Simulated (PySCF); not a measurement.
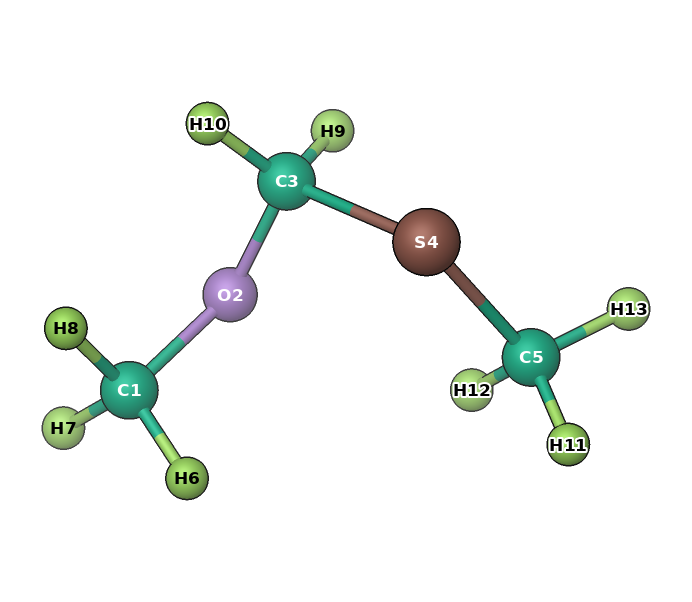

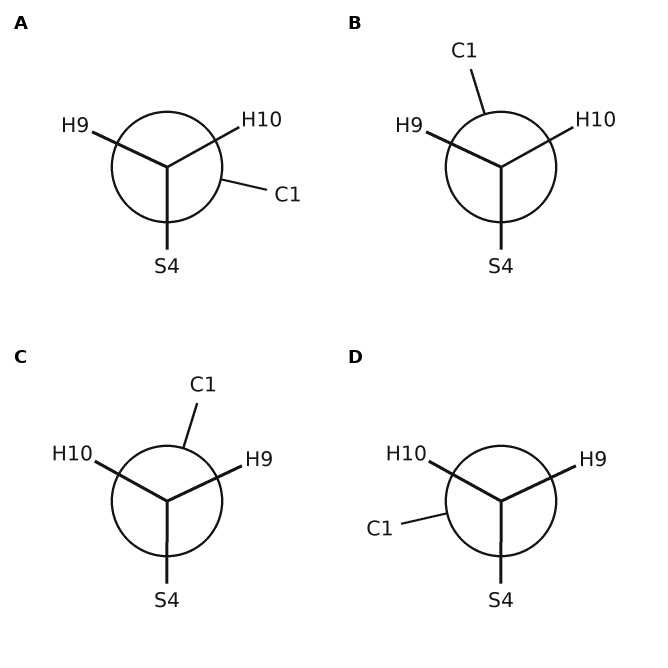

Distant atoms are faded towards the background colour. Bonds that would overlap in a projection are set slightly apart. Geometry: a frame of a GFN2-xTB molecular-dynamics simulation, not a minimum.

Q: Which Newman projection shows the view along C3–O2, with C3 in front?

A: D. The torsion angle S4–C3–O2–C1 is 77°, synclinal (gauche).

Timing: the PBE0/pcSseg-1 NMR shielding run behind this (13 atoms in its input) took 24 s of wall time on one thread (processor not recorded).
